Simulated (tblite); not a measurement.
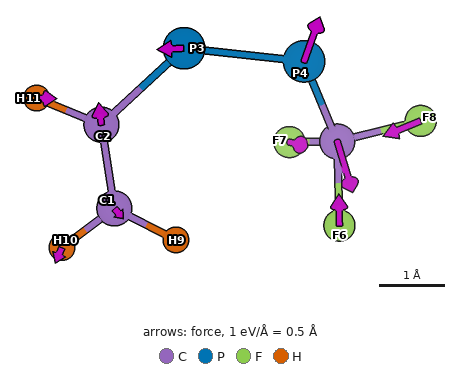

Starting geometry of C3H3F3P2 with the computed forces as purple arrows. Style: ball-and-stick. Shown at a tilt.

Theory: GFN2-xTB geometry optimisation, gas phase in tblite 0.8.0. 

What follows when this structure is relaxed?

It isn't relaxed: the largest force vector, on a C atom, is 2.45 eV/Å. The final displacements have little in common with the starting forces (cosine between the two patterns 0.13). The atom that moves furthest after the best rigid fit is an H atom (1.32 Å). Largest moves by element: H 1.32 Å, F 0.69 Å, C 0.55 Å, P 0.34 Å. Some distances before and after: C–P 1.815 → 1.906 Å, C–F 1.378 → 1.338 Å, P–P 2.007 → 2.035 Å, C–H 1.103 → 1.084 Å. Bond angles that change, for instance: P–P–C 125.5° → 105.0°, C–P–P 117.3° → 106.8°, C–C–H 118.6° → 121.6°. Among other motions, groups turn about C–P by about 45°. After 90 geometry steps the energy has fallen by 0.522 eV.
